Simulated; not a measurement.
# SnSe2/SnSe2 (1T multilayer): a band-gap study from PBE to G0W0 at the band limit, part 2 of 2

Wanted: the gap of SnSe2/SnSe2 (1T multilayer) by functionals, hybrids and G0W0, carried to the basis limit, with what remains uncertain.

Density functionals, hybrids, G0W0, plane waves, PAW. Known limits of the many-body steps: not at the basis limit; coarse mesh for a sheet; no spin-orbit coupling.

So far. Step 3 (PBE bands): The gap is indirect, with the least direct gap 0.27 eV higher. Step 4 (PBE+SOC): The gap stands −0.02 eV against PBE.

In doubt: masses and optical values from hybrid runs of this build are listed as unsure (step 8), which bears on the screening that GW takes from such a start.

## (5) HSE06

The screened hybrid is the usual rung above semilocal functionals: a quarter of exact exchange, cut off beyond a few ångström.

This step: DFT, HSE06, plane waves, PAW; PAW set soft_1.

input.yaml reads:

```yaml
crystal:
  lattice:
    - [3.8393244952, 0.0, 0.0]
    - [-1.9196622476, 3.3249525462, 0.0]
    - [0.0, 0.0, 41.5]
  atoms:
    - { symbol: Sn, position: [0.0, 0.0, 0.4280748414] }
    - { symbol: Se, position: [0.3333333333, 0.6666666667, 0.4664791567] }
    - { symbol: Se, position: [0.6666666667, 0.3333333333, 0.3896829254] }
    - { symbol: Sn, position: [0.0, 0.0, 0.5719251586] }
    - { symbol: Se, position: [0.3333333333, 0.6666666667, 0.6103170746] }
    - { symbol: Se, position: [0.6666666667, 0.3333333333, 0.5335208433] }
  periodic: [true, true, false]
kpoints:
  mp_grid: { grid: [6, 6, 1] }
  band_path:
    path:
      - [0.0, 0.0, 0.0]
      - [0.5, 0.0, 0.0]
      - [0.3333333333, 0.3333333333, 0.0]
      - [0.15, 0.0, 0.0]
    npoints: 1
hamiltonian:
  xc: hse06
  pseudopotentials: { kind: paw, paw: { folder: soft_1 } }
scf:
  occupations: { method: fixed }
  n_extra_bands: 6
output:
  eigenvalues: true
  write_density: true
  write_potential: true
  elf: true
  volumetric_format: npy
```

Started as:

```bash
dft run input.yaml --threads 3 --pin off --max-ram 92160MiB --backend cuda --events-out ev --progress --plain --runs-dir out --devices 1 --max-vram 13GiB
```

Numbers of over 12 decimals in the logs are rounded to 6 here.

The log of the run:

```text
[...]
GPUs: using 1 of 1 available (devices: 1).
[...]
davidson cushion auto → on  (no smearing: the cushion is to keep the highest requested band from converging to the state above it; pin scf.eigensolver.cushion to override)
[...]
GPU FFT provider: cuFFT
GPU libraries: cuBLAS 13.8.2, cuFFT 12.4.0, cuSOLVER 12.3.4
Crystal: 6 atoms, lattice volume = 529.771 Å³
Basis set: ecut = 420 eV, 10339 PW (Γ)
[...]
k-point 0: bands = [... 42 lower, -6.7216, -6.7216, -6.5875, -6.5875, -4.5031, -3.5913, -2.6620, -2.5556, ... 2 higher]
  k-point 1: bands = [... 42 lower, -7.7446, -6.7805, -6.6983, -6.4775, -3.7502, -3.4139, -1.9222, -1.5327, ... 2 higher]
  k-point 2: bands = [... 42 lower, -7.6375, -7.0419, -6.9731, -6.6545, -4.7461, -4.3298, -1.6125, -1.3796, ... 2 higher]
  k-point 6: bands = [... 42 lower, -7.9448, -7.9448, -7.0712, -7.0712, -4.4572, -3.6191, -0.7908, -0.7908, ... 2 higher]
  the weakly bound empty levels are not read free of the cell's end (exact_exchange)
[key lines of the parts left out:]
Free energy (F): -33941.105770 eV
Fermi energy:    -6.477547 eV
```

Run time: 47 s. Hardware: 1 × NVIDIA H100 80GB HBM3 (shared by 6 runs) with 3 threads of AMD EPYC 7R13 (Zen 3), shared host; peak memory 1.7 GiB.

Numbers from this step:

```
gap                             : 1.290 eV
valence top at                  : k = (0.150, 0.000, 0.000)
conduction bottom at            : M
least direct gap                : 1.590 eV
ionisation potential (top face) : 6.474 eV
electron affinity (top face)    : 5.184 eV
```

The gap stands +0.63 eV against PBE.

## (6) G0W0, 6×6×1 mesh, 281 empty bands, screening to 38 eV, PAW set soft_1 files

G0W0 replaces the xc potential by the self-energy, built once from these orbitals. Only a window of levels is corrected, while the sums run over the empty bands that the input names. This step takes PAW set soft_1 files.

This step: G0W0 on PBE, plane waves, PAW; PAW set soft_1.

input.yaml: that of step 5 with these lines changed.

```diff
@@ -15,11 +15,4 @@
   mp_grid: { grid: [6, 6, 1] }
-  band_path:
-    path:
-      - [0.0, 0.0, 0.0]
-      - [0.5, 0.0, 0.0]
-      - [0.3333333333, 0.3333333333, 0.0]
-      - [0.15, 0.0, 0.0]
-    npoints: 1
 hamiltonian:
-  xc: hse06
+  xc: pbe
   pseudopotentials: { kind: paw, paw: { folder: soft_1 } }
@@ -27,8 +20,7 @@
   occupations: { method: fixed }
-  n_extra_bands: 6
-output:
-  eigenvalues: true
-  write_density: true
-  write_potential: true
-  elf: true
-  volumetric_format: npy
+gw:
+  n_empty_bands: 281
+  ecut_chi: 38
+  qp_bands: [v2, c2]
+  qp_kpoints: band_edges
+  screening: { model: contour_deformation }
```

The log of the run:

```text
GPUs: using 1 of 1 available (devices: 1).
[...]
GPU FFT provider: cuFFT
GPU libraries: cuBLAS 13.8.2, cuFFT 12.4.0, cuSOLVER 12.3.4
Crystal: 6 atoms, lattice volume = 529.771 Å³
Basis set: ecut = 420 eV, 10339 PW (Γ)
Bands: 56, of which v1, the nominal top of the filled ones, is band 46 counted from 1 (45 counted from 0)
Symmetry: 12 space group operations
[...]
k-points: 7 of 36
[...]
2    45     -6.3967   -17.2603     2.1271   -15.0437  0.7071    -6.4867    -6.4863  root
[...]
6    45     -6.4692   -17.0475     2.1819   -14.7540  0.7064    -6.5815    -6.5807  root
     6    46     -6.4692   -17.0475     2.1819   -14.7540  0.7064    -6.5815    -6.5807  root
     6    47     -4.6050   -10.8723    -2.6386   -14.1637  0.7379    -3.9290    -3.9521  root
     6    48     -3.8525   -11.4821    -3.0317   -15.2712  0.7138    -3.0592    -3.0950  root
[key lines of the parts left out:]
SCF converged after 10 iterations
Free energy (F): -33926.883043 eV
Fermi energy:    -5.942750 eV
```

The job ended after 25 s (1 × NVIDIA H100 80GB HBM3 (shared by 6 runs) with 3 threads; peak memory 1.7 GiB; 38 s of CPU time).

Numbers from this step:

```
bands summed                                 : 327
plane waves in the screening matrix          : 239
G0W0 gap on the mesh                         : 1.292 eV
k of the valence top                         : 0, 0.1667, 0
k of the conduction bottom                   : 0, -0.5, 0
starting gap on the mesh                     : 0.6673 eV
least direct G0W0 gap on the computed points : 1.602 eV
```

The gap on the mesh goes from 0.67 eV to 1.29 eV, a correction of +0.63 eV. Between the two edge states, bare exchange in place of the xc potential would open the gap by 4.95 eV, and correlation takes back 4.33 eV.

## (7) G0W0, 6×6×1 mesh, 704 empty bands, screening to 70 eV, PAW set soft_1 files

Another rung: the empty bands reach about as high as the screening cutoff, so the two stay in balance.

input.yaml: that of step 6 with these lines changed.

```diff
@@ -20,5 +20,6 @@
   occupations: { method: fixed }
+  convergence: { dr2_threshold: 1.0e-10 }
 gw:
-  n_empty_bands: 281
-  ecut_chi: 38
+  n_empty_bands: 704
+  ecut_chi: 70.0
   qp_bands: [v2, c2]
```

The log of the run:

```text
GPUs: using 1 of 1 available (devices: 1).
[...]
GPU FFT provider: cuFFT
GPU libraries: cuBLAS 13.8.2, cuFFT 12.4.0, cuSOLVER 12.3.4
Crystal: 6 atoms, lattice volume = 529.771 Å³
Basis set: ecut = 420 eV, 10339 PW (Γ)
Bands: 56, of which v1, the nominal top of the filled ones, is band 46 counted from 1 (45 counted from 0)
Symmetry: 12 space group operations
[...]
k-points: 7 of 36
[...]
GPU buffer pool allocated for 209952 grid points (all kernels)
[...]
SCF iter  13: F=-33926.883043 eV  HF=-33926.883043 eV  |F-HF|=5.09e-11  |Δ(HF+E_count)|=  7.28e-12  Δρ=5.02e-8  dr2=6.11e-11  ethr=1.00e-12  ⟨swp⟩=22.1  Hψ=2462  notcnv=0
SCF 1 converged in 13 iterations: F = -33926.883043 eV  dr2 = 6.11e-11
[...]
G₀W₀ screening: q 1/7
[... further progress lines ...]
SCF converged after 13 iterations
Free energy (F): -33926.883043 eV
[...]
Internal energy: -33926.883043 eV  (E = F + TS)
E sigma→0 (E₀):  -33926.883043 eV
Fermi energy:    -5.942849 eV
[...]
--- Band table (eV; the first three rows and the last of 7) ---
  k-point 0: bands = [... 42 lower, -6.1672, -6.1672, -6.0452, -6.0452, -4.6881, -3.7969, -2.9251, -2.8126, ... 6 higher]
  k-point 1: bands = [... 42 lower, -7.0865, -6.2044, -6.1462, -5.9428, -3.9454, -3.6410, -2.2192, -1.8517, ... 6 higher]
  k-point 2: bands = [... 42 lower, -6.9738, -6.4544, -6.3968, -6.1032, -4.8549, -4.4766, -1.9288, -1.6809, ... 6 higher]
  k-point 6: bands = [... 42 lower, -7.2703, -7.2703, -6.4693, -6.4693, -4.6051, -3.8526, -1.1435, -1.1435, ... 6 higher]
  ° read free of the cell's end (the report's vacuum.weakly_bound_levels)
[...]
0    45     -6.0452   -17.4884     1.6329   -15.5373  0.7121    -6.3676    -6.3633  root
     0    46     -6.0452   -17.4884     1.6329   -15.5373  0.7121    -6.3676    -6.3633  root
     0    47     -4.6881   -11.7018    -2.7140   -14.8142  0.7514    -4.2851    -4.2898  root
     0    48     -3.7969   -11.7795    -3.0343   -15.2730  0.7367    -3.3289    -3.3376  root
     1    45     -6.1462   -17.3951     1.7404   -15.3204  0.7077    -6.4853    -6.4804  root
     1    46     -5.9428   -17.5066     1.6312   -15.5547  0.7139    -6.2676    -6.2636  root
     1    47     -3.9454   -11.7360    -3.0585   -15.2369  0.7261    -3.4961    -3.5030  root
     1    48     -3.6410   -12.0205    -3.1983   -15.6942  0.7191    -3.1574    -3.1657  root
     2    45     -6.3968   -17.2604     1.8624   -15.0437  0.7003    -6.7580    -6.7510  root
     2    46     -6.1032   -17.4293     1.7086   -15.3834  0.7101    -6.4455    -6.4405  root
     2    47     -4.8549   -11.2212    -2.7550   -14.3335  0.7374    -4.4935    -4.4977  root
     2    48     -4.4766   -10.8120    -3.0556   -14.2512  0.7345    -4.0873    -4.0931  root
     3    45     -6.5321   -17.2215     1.9267   -14.9332  0.6943    -6.8999    -6.8936  root
     3    46     -6.2106   -17.3979     1.7539   -15.2990  0.7074    -6.5612    -6.5555  root
     3    47     -5.2756   -10.9508    -2.6730   -13.9534  0.7398    -4.9431    -4.9460  root
     3    48     -4.9297   -11.3045    -2.6740   -14.3058  0.7379    -4.5992    -4.6025  root
     4    45     -6.5692   -16.9317     2.0065   -14.5325  0.6991    -6.9708    -6.9620  root
     4    46     -6.0492   -17.2985     1.7422   -15.2094  0.7122    -6.4011    -6.3960  root
     4    47     -3.8899   -11.7212    -3.1882   -15.3622  0.7163    -3.4271    -3.4372  root
     4    48     -3.8587   -12.0665    -3.1075   -15.6317  0.7150    -3.3941    -3.4011  root
     5    45     -6.5442   -16.7834     1.8252   -14.6028  0.6993    -6.9064    -6.8997  root
     5    46     -6.3785   -17.1719     1.9364   -14.8545  0.7034    -6.7671    -6.7594  root
     5    47     -4.4363   -11.5648    -2.8695   -14.8301  0.7283    -4.0342    -4.0405  root
     5    48     -4.2271   -11.5857    -3.0254   -15.0328  0.7217    -3.7994    -3.8054  root
     6    45     -6.4693   -17.0475     1.9200   -14.7540  0.7002    -6.8502    -6.8427  root
     6    46     -6.4693   -17.0475     1.9200   -14.7540  0.7002    -6.8502    -6.8427  root
     6    47     -4.6051   -10.8723    -2.9119   -14.1638  0.7332    -4.2206    -4.2256  root
     6    48     -3.8526   -11.4821    -3.3289   -15.2713  0.7087    -3.3804    -3.3923  root
```

It took 59 s on 1 × NVIDIA H100 80GB HBM3 (shared by 6 runs) with 3 threads; peak memory 2.8 GiB.

Numbers from this step:

| Item | Value |
| --- | --- |
| bands summed | 750 |
| plane waves in the screening matrix | 747 |
| q-points in the mesh | 36 |
| G0W0 gap on the mesh | 1.318 eV |
| k of the valence top | 0, 0.1667, 0 |
| k of the conduction bottom | 0, -0.5, 0 |
| starting gap on the mesh | 0.6673 eV |
| Z at the valence top | 0.7139 |
| Z at the conduction bottom | 0.7398 |
| least direct G0W0 gap on the computed points | 1.609 eV |

Against the run with 6×6×1 mesh, 281 empty bands, screening to 38 eV, PAW set soft_1 files, the gap moves by +0.03 eV.

Limits: finite bands, cutoff and mesh; coarse mesh for a sheet; no spin-orbit coupling. v1 is the top filled band, c1 the lowest empty one. The levels before and after the correction (eV, zero at the valence-band top of each column):

|  | conduction bottom | valence top |
| --- | --- | --- |
| Kohn-Sham | 0.67 | 0.00 |
| G0W0 | 1.32 | 0.00 |

|  | level | occupation | energy (eV) |
| --- | --- | --- | --- |
| Kohn-Sham | (0 0.167 0) v2 | 2 | -0.203 |
| Kohn-Sham | (0 0.167 0) v1 | 2 | 0.000 |
| Kohn-Sham | (0 0.167 0) c1 | 0 | 1.997 |
| Kohn-Sham | (0 0.167 0) c2 | 0 | 2.302 |
| Kohn-Sham | (0 -0.5 0) v2 | 2 | -0.589 |
| Kohn-Sham | (0 -0.5 0) v1 | 2 | -0.268 |
| Kohn-Sham | (0 -0.5 0) c1 | 0 | 0.667 |
| Kohn-Sham | (0 -0.5 0) c2 | 0 | 1.013 |
| G0W0 | (0 0.167 0) v2 | 2 | -0.217 |
| G0W0 | (0 0.167 0) v1 | 2 | 0.000 |
| G0W0 | (0 0.167 0) c1 | 0 | 2.761 |
| G0W0 | (0 0.167 0) c2 | 0 | 3.098 |
| G0W0 | (0 -0.5 0) v2 | 2 | -0.630 |
| G0W0 | (0 -0.5 0) v1 | 2 | -0.292 |
| G0W0 | (0 -0.5 0) c1 | 0 | 1.318 |
| G0W0 | (0 -0.5 0) c2 | 0 | 1.661 |

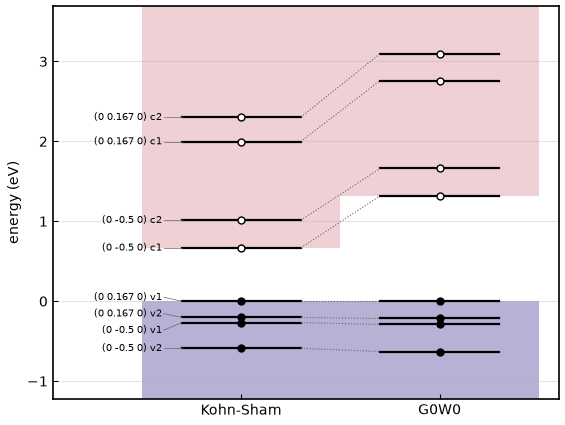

Levels before and after the correction. Shaded: valence and conduction bands. Filled marks are occupied levels, open marks empty ones.

How the two edges are built up, in eV (the quasiparticle level is the starting level plus Σx plus Σc less Vxc):

| run | edge | start | Σx | Σc | Vxc | Z | QP |
| --- | --- | --- | --- | --- | --- | --- | --- |
| 327 bands | valence top | -5.94 | -17.51 | 1.93 | -15.55 | 0.72 | -5.97 |
| 327 bands | conduction bottom | -5.28 | -10.95 | -2.40 | -13.95 | 0.74 | -4.68 |
| 750 bands | valence top | -5.94 | -17.51 | 1.63 | -15.55 | 0.71 | -6.26 |
| 750 bands | conduction bottom | -5.28 | -10.95 | -2.67 | -13.95 | 0.74 | -4.95 |

## (8) G0W0@HSE06, 6×6×1 mesh, 327 empty bands, screening to 42 eV, PAW set soft_1 files

The same correction from a different start measures what one shot leaves open. Bands and cutoff are not those of the step before, so part of the change comes from them.

This step: G0W0 on HSE06, plane waves, PAW; PAW set soft_1.

input.yaml: that of step 7 with these lines changed.

```diff
@@ -16,3 +16,3 @@
 hamiltonian:
-  xc: pbe
+  xc: hse06
   pseudopotentials: { kind: paw, paw: { folder: soft_1 } }
@@ -20,6 +20,5 @@
   occupations: { method: fixed }
-  convergence: { dr2_threshold: 1.0e-10 }
 gw:
-  n_empty_bands: 704
-  ecut_chi: 70.0
+  n_empty_bands: 327
+  ecut_chi: 42
   qp_bands: [v2, c2]
```

The log of the run:

```text
GPUs: using 1 of 1 available (devices: 1).
[...]
GPU FFT provider: cuFFT
GPU libraries: cuBLAS 13.8.2, cuFFT 12.4.0, cuSOLVER 12.3.4
Crystal: 6 atoms, lattice volume = 529.771 Å³
Basis set: ecut = 420 eV, 10339 PW (Γ)
Bands: 56, of which v1, the nominal top of the filled ones, is band 46 counted from 1 (45 counted from 0)
Symmetry: 12 space group operations
[...]
k-points: 7 of 36
[...]
1    47     -3.7503   -11.3705    -2.7589   -14.8360  0.7763    -3.0318    -3.0438  root
     1    48     -3.4140   -11.6698    -2.8590   -15.2628  0.7699    -2.6656    -2.6801  root
[...]
6    45     -7.0714   -17.0827     1.9648   -15.2841  0.7529    -6.9058    -6.9051  root
     6    46     -7.0714   -17.0827     1.9648   -15.2841  0.7529    -6.9058    -6.9051  root
     6    47     -4.4573   -10.5079    -2.6365   -13.7781  0.7795    -3.8160    -3.8236  root
     6    48     -3.6192   -11.1592    -2.9394   -14.8047  0.7629    -2.8974    -2.9132  root
[key lines of the parts left out:]
Free energy (F): -33941.105770 eV
Fermi energy:    -6.477675 eV
```

Elapsed: 90 s, on 1 × NVIDIA H100 80GB HBM3 (shared by 6 runs) with 3 threads; peak memory 2.6 GiB.

This step gave:

```yaml
bands_summed: 373
plane_waves_in_the_screening_matrix: 307
g0w0_gap_on_the_mesh: 1.691 eV
k_of_the_valence_top: 0, 0.1667, 0
k_of_the_conduction_bottom: 0, -0.5, 0
starting_gap_on_the_mesh: 1.293 eV
least_direct_g0w0_gap_on_the_computed_points: 2.014 eV
```

Against the run with 6×6×1 mesh, 704 empty bands, screening to 70 eV, PAW set soft_1 files on PBE, the gap moves by +0.37 eV, while the start moved by +0.63 eV.

## (9) The ladder

Times are wall times on 1 × NVIDIA H100 80GB HBM3 (shared by 6 runs) with 3 threads of AMD EPYC 7R13 (Zen 3), shared host, good to a factor of about two. G0W0 rows are gaps on the mesh, lowered by the amount that the mesh misses the start's edges, a rough step that assumes the same correction there.

| level | gap (eV) | least direct gap (eV) | time |
| --- | --- | --- | --- |
| PBE | 0.66 | 0.93 | 12 s |
| PBE+SOC | 0.65 | 0.94 | 10 s |
| HSE06 | 1.29 | 1.59 | 47 s |
| G0W0@PBE (281 empty bands) | 1.29 | - | 25 s |
| G0W0@PBE (704 empty bands) | 1.31 | - | 59 s |
| G0W0@HSE06 (327 empty bands) | 1.69 | - | 90 s |

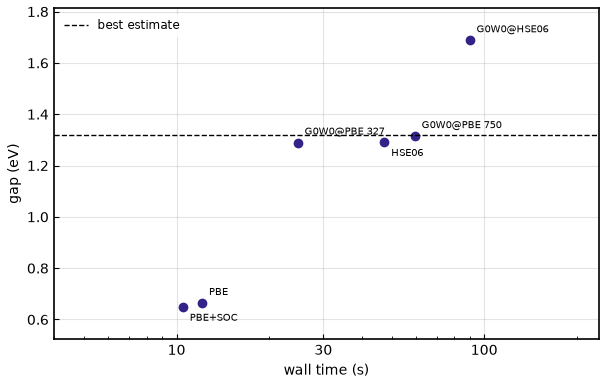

Result against wall time.

## (10) Adding up the best estimate

| term | eV | running total (eV) |
| --- | --- | --- |
| G0W0 on the mesh, top rung | 1.318 | 1.318 |
| to the limit, by a line in one over the bands through the two top rungs | +0.019 | 1.337 |
| spin-orbit change, from PBE | −0.017 | 1.320 |

## (11) Results

```json
{"PBE gap": "0.66 eV, indirect", "HSE06": "1.29 eV", "G0W0, top rung on the mesh": "1.32 eV", "best estimate, G0W0@PBE with spin-orbit change": "1.32 eV", "GW settings of the top rung": "6×6×1 mesh, 704 empty bands, screening to 70 eV, PAW set soft_1 files", "known limits": "one-shot GW, static lattice; one k mesh, untested; coarse mesh for a sheet"}
```

What this shows: The best estimate for G0W0@PBE is 1.32 eV, indirect by PBE+SOC, against 0.65 eV at the start (both with spin-orbit coupling). The limit rests on the two highest rungs, unchecked by another pair. Among the functionals HSE06 comes nearest: −0.05 eV from the estimate without its spin-orbit term (1.34 eV). All runs took 4.4 min, 66 % of it in G0W0. The mesh in the plane is coarse for a sheet; gap and any exciton binding can still move on denser ones.

[Paths, hosts, dates, memory and timing lines, banners, echoed tables and standing remarks are left out of the program output.]

[Logs are printed without paths, hosts, clocks, repeated set-up lines and the standing remarks that a program may print on its own settings, such as how far it seeks lower states.]

[Runs of the session that timed out or met a known fault of the program may be left out.]

[Cells called generated may have been cut or substituted from an entry of the Crystallography Open Database or the Materials Project.]

[Hosts, paths, dates, database ids (printed as entryN), source tags and the programs' standing remarks are cut or masked in the printed files.]
